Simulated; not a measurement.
C3H7NSi

```xyz
12

C    -0.9911   -1.7123    2.1605
C    -0.4708   -0.7563    1.2009
C    -0.0304    0.0553    0.3952
Si    0.6252    1.2445   -0.8435
N     0.6726    0.6784   -2.4821
H    -1.3870   -2.6086    1.6554
H    -0.2060   -2.0414    2.8608
H    -1.8093   -1.2740    2.7550
H    -0.2431    2.4566   -0.8152
H     2.0221    1.5878   -0.4501
H     1.3188   -0.0741   -2.7059
H    -0.2132    0.5116   -2.9528
```

These are results of RKS r2SCAN/def2-SVP, not measurements.

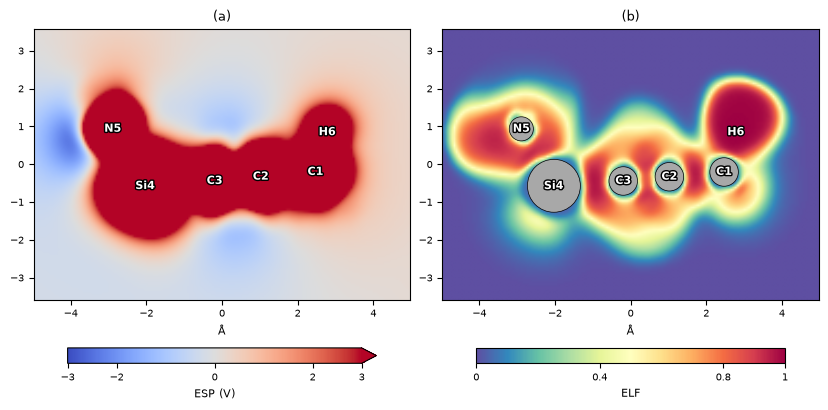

Figure 1. (a) electrostatic potential; (b) electron localisation function on the plane of atoms C3, Si4 and N5. Grey discs cover the atomic cores in the ELF map.

Question: Describe what can be read from this map.

Answer:
- The section cuts through C, Si, N and H sites.
- C–C (1.23 Å): the ELF peaks at about 0.85 between the atoms (a multiple bond).
- Si–N (1.73 Å): the ELF peaks at about 0.90 between the atoms; a shared but strongly polarised pair.
- C–Si (1.84 Å): the ELF peaks at about 0.95 between the atoms, as expected for localised, covalent bonding.
- C–H (1.10 Å): the ELF climbs to about 1 towards the hydrogen, as it does in any bond to H: an ordinary covalent bond to hydrogen.
- The ELF also peaks beside N5, away from the bonds: lone-pair regions.
- In this plane, outside the dense part of the molecule, the potential is most negative (−2.3 V) near N5.

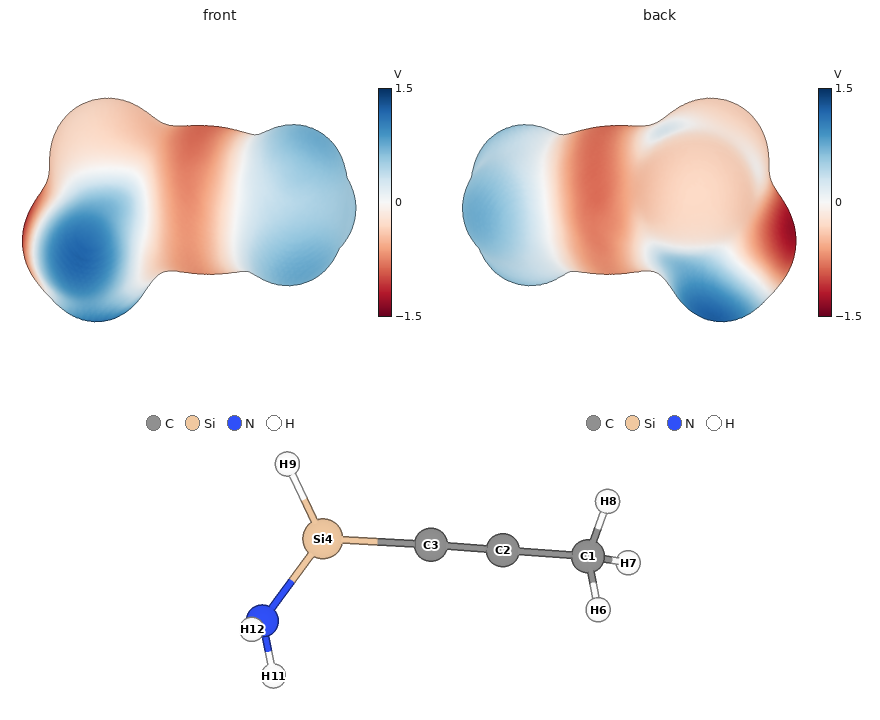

Figure 2. The molecular electrostatic potential painted on the density surface at 0.001 e/bohr³, seen from the front and from behind; the colour scale runs from red (negative) to blue (positive). The bare structure is drawn below in the same view.

Question: Where is the surface potential most negative and most positive?

Answer: The most negative region (about −1.2 V) lies over N5, the most positive (about +1.2 V) over H11 and H12. N5 is a likely acceptor of a hydrogen bond.

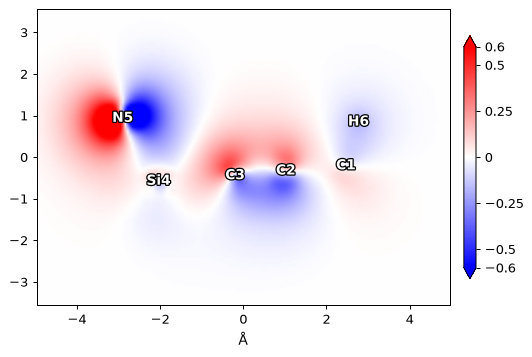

Figure 3. The HOMO on the plane of atoms C3, Si4 and N5 (values in Å⁻³ᐟ²; the overall sign is arbitrary).

Question: Describe this orbital and give its energy.

Answer: Its weight (Hirshfeld) is mainly on N5 (about 60 %), C3 (about 10 %) and C2 (about 10 %). Its energy is −6.07 eV.

Run time: the r2SCAN/def2-SVP relaxation behind this (12 atoms in its input) took 73 s of wall time on 2 threads of Arm Neoverse V1, with a peak memory of 0.16 GiB. Command: `dft run input.yaml --threads 2 --pin off --max-ram 3072MiB --backend cpu --events-out ev --progress --plain --runs-dir out`. The host was shared with other jobs. The program was a development build.
